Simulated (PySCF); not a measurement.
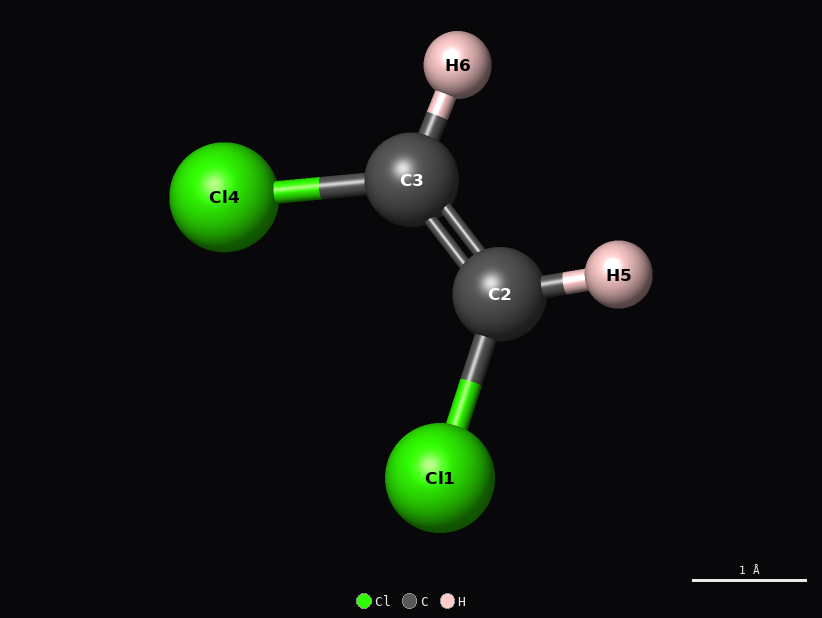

The computed structure is the end point of a PBE0-D3(BJ)/def2-SVP optimisation. No frequency run is at hand to confirm it as a minimum.

Which atoms are bonded, and how long are the bonds?

```tsv
bond	length (Å)	order
Cl1–C2	1.712	single
C2–C3	1.334	double
C2–H5	1.092	single
C3–Cl4	1.712	single
C3–H6	1.092	single
```

Time and hardware: the PBE0-D3(BJ)/def2-SVP geometry optimisation behind this (6 atoms in its input) took 6.3 s (wall time) on one thread (processor not recorded).
